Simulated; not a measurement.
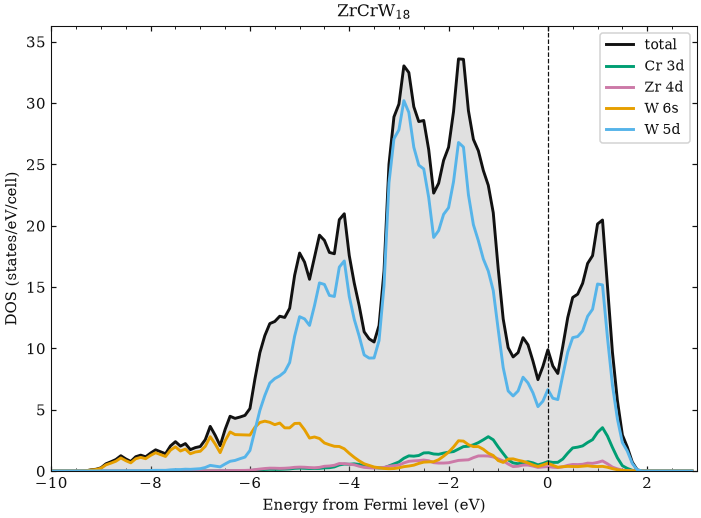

Density of states. Energies are counted from the Fermi level. The partial curves are projected on Löwdin-orthogonalised atomic shells.

System: ZrCrW$_{18}$, space group Cm, 20 atoms in the cell.

```xyz
20
Lattice="-4.7757 4.7745 -1.6264 -4.7747 -1.6252 4.7750 1.6260 4.7740 4.7755" Properties=species:S:1:pos:R:3 pbc="T T T"
Cr   -1.6118    4.8136    4.8081
Zr   -0.0126    3.2144    3.2083
W    -9.5342    3.1734    3.1658
W    -3.1372    6.3391    6.3331
W    -3.1843    3.1750   -0.0215
W    -3.1840   -0.0141    3.1684
W    -1.6241    1.5518    1.5452
W    -6.3592    3.1605    3.1534
W    -4.7762    4.7676    1.5702
W    -4.7757    1.5773    4.7610
W    -3.1723    3.1730    3.1661
W    -6.3716    3.1731    6.3286
W    -6.3722    6.3350    3.1662
W    -7.9241    4.7254    4.7184
W    -4.7478    4.7601    4.7539
W    -3.1251    6.3263    3.1939
W    -3.1242    3.2004    6.3202
W    -6.3407    6.3514    6.3456
W    -4.7460    7.9473    4.7417
W    -4.7457    4.7481    7.9416
```

Method: DFT PBE, scalar-relativistic, plane waves, PAW, no spin polarisation, 4×4×5 k mesh, Gaussian smearing of 0.1 eV.

What is the density of states at the Fermi level?

It is a metal. The density of states at the Fermi level is about 8.5 per eV and cell (mean within 0.25 eV), or 0.42 per atom.

Which states dominate at the Fermi level?

By projected weight, the states within 0.3 eV of the Fermi level are W 5d (80 %).

The run has no spin polarisation, so a magnetic state may lie lower. The structure was built from a prototype or by substitution, so it need not be a known phase. Spin-orbit coupling is left out, which matters for W.

Cost: the PBE single point behind this (20 atoms in its input) took 26 s on 4 threads of AMD EPYC 9R45 (Zen 5), with a peak memory of 2.2 GiB. Command: `dft run input.yaml --threads 4 --pin off --max-ram 9216MiB --backend cpu --events-out ev --progress --plain --runs-dir out`. The host was shared with other jobs. The program was a development build.
